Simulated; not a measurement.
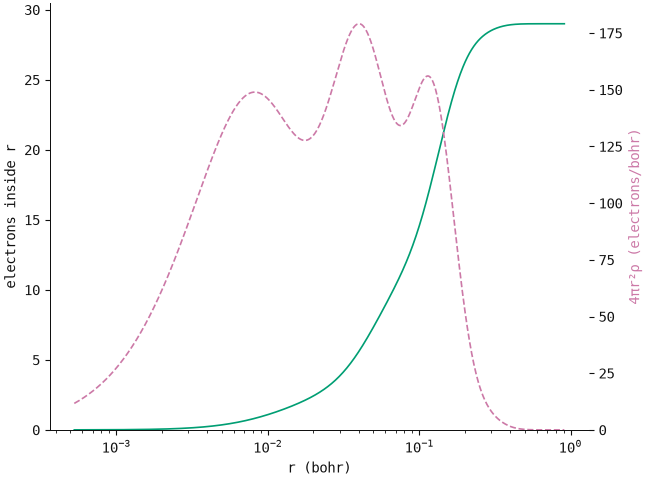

System: Am⁶⁶⁺ (Z = 95, 29 electrons), configuration [Ar] 3d10 4s1. Level of theory: Dirac Kohn-Sham, PBE, spin-unpolarised, spherical densities, finite nucleus. Computed with the in-house radial solver.

The plot shows the number of electrons inside radius r (solid) and the radial density 4πr²ρ (dashed).

### What does the plot show?

The count levels off at 29 electrons. Half of them lie within 0.0998 bohr, 90 % within 0.198 bohr and 99 % within 0.329 bohr. The radial density has minima at 0.0176 and 0.0755 bohr, where the count stands at 2.1 and 11.1; these part the shells that the density resolves.

Timing: the run behind this took 0.11 s (wall time) on one thread (processor not recorded).
